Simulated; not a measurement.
**Abstraction of Cl: C2H2Cl2Si + SbCl2 → C2H2ClSi + SbCl3**

Species: C2H2Cl2Si `C#C[SiH](Cl)Cl`, singlet; SbCl2 `[Cl][Sb][Cl]`, doublet; C2H2ClSi `C#C[SiH]Cl`, doublet; SbCl3 `[Cl][Sb]([Cl])[Cl]`, singlet. A radical takes Cl: the energy is the difference in strength between the Si–Cl bond broken and the Sb–Cl bond made.

Shapes, held fixed at every level: PBE0-D4/def2-TZVP. Programs: an electronic-structure code. The zero-point and thermal change to 298 K, harmonic and unscaled (PBE0-D4/def2-TZVP), is -3.3 kJ/mol.

```tsv
level	kind	ΔH(298 K) (kJ/mol)	less CCSD(T)/def2-TZVPP
MP2/def2-TZVPP	perturbation theory	+151.0	+13.6
HF/def2-TZVPP	Hartree–Fock	+140.9	+3.5
PBE-D4/def2-TZVPP	GGA	+106.7	-30.7
r2SCAN0-D4/def2-TZVPP	global hybrid	+126.3	-11.1
wB97M-V/def2-TZVPP	range-separated hybrid	+141.7	+4.3
CCSD(T)/def2-SVP	coupled cluster or CI	+142.5	+5.1
CCSD/def2-SVP	coupled cluster or CI	+144.4	+7.0
CCSD(T)/def2-TZVPP	coupled cluster or CI	+137.4	0.0
```

The highest level, CCSD(T)/def2-TZVPP, gives ΔH(298 K) = +137.4 kJ/mol; the levels span +106.7 to +151.0. The column of differences is taken from that level and isn't an error. No measured value is set beside it here. Spin contamination: C2H2ClSi (⟨S²⟩ up to 0.83). Open shells run unrestricted. For atoms past krypton def2 sets carry core potentials with scalar relativity. Outer-core shells of Sb are correlated in most correlated rows, in sets that cover them unevenly.

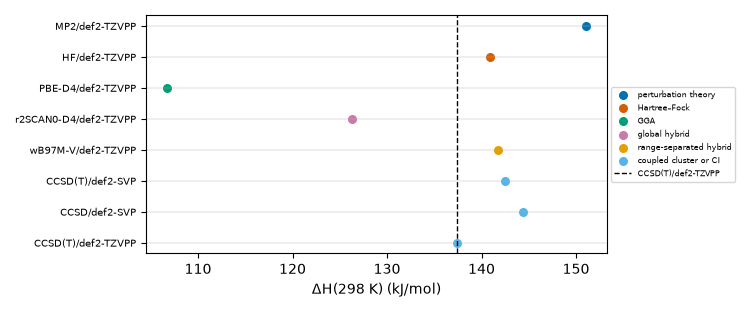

The values of the table, level by level.

Time and hardware: 24 timed runs behind this (inputs of 3 to 7 atoms) took 2.1 s to 4.8 min of wall time each (median 15 s), on 2 threads (processor not recorded). Among them: CCSD(T)/def2-SVP single point (4 runs), 2.2 to 9.5 s each; CCSD(T)/def2-TZVPP single point (4 runs), 23 s to 3.6 min each. The times give a sense of scale, and aren't a controlled comparison. The program was a development build.
